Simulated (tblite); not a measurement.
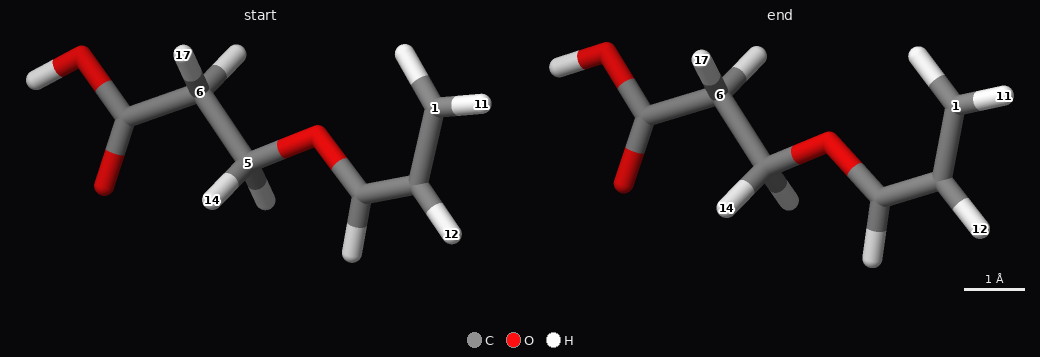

The structure of C$_{6}$H$_{9}$O$_{3}$ (multiplicity 2) before (left) and after (right) a relaxation, at one scale.

The picture is a stick view, seen from a free direction.

Method: GFN2-xTB geometry optimisation, gas phase (tblite 0.8.0). 

Q: Summarise the run.

A: The atom that moves furthest after the best rigid fit is an O atom (0.24 Å). Largest moves by element: O 0.24 Å, H 0.23 Å, C 0.10 Å. Near-neighbour distances that change, for instance: C–C 1.438 → 1.366 Å, C–C 1.351 → 1.384 Å, C–H 1.094 → 1.074 Å, C–O 1.426 → 1.408 Å. Bond angles that change, for instance: C–O–H 104.3° → 110.6°, C–C–H 120.0° → 115.7°, C–O–C 113.2° → 116.4°. After 70 geometry steps the energy has fallen by 4.76 kcal/mol. The run took 0.49 s on 1 thread of Arm Neoverse V1, on a shared host.
